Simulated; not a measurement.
# The crystal structure of IF

IF in the orthorhombic space group Cmcm, with a = 4.623 Å, b = 6.446 Å and c = 7.450 Å. The picture shows the structure after relaxing cell and atoms with PBEsol.

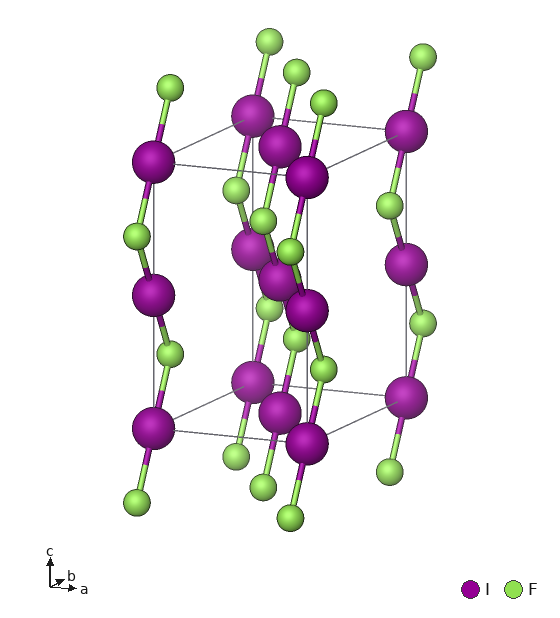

The frame is the conventional cell. Atoms beyond the cell are drawn where they complete the neighbours of those inside.

**By how many F atoms is I surrounded, and in which shape?** Two F, in a straight line, 2.15 Å away.

**And seen from F: to which atoms is it bound?** To two I.

**Which formula do these two numbers give?** Each I has 2 bonds to F and each F has 2 to I, so there is 2/2 = 1 F for each I: IF.

The structure was constructed for the calculation and doesn't come from an experiment.

Measured cost: 3.5 min on 8 threads of Arm Neoverse V2, shared host (cell relaxation, PBEsol, IF, 4 atoms, k-mesh 8×8×4, cutoff 1142.9 eV).
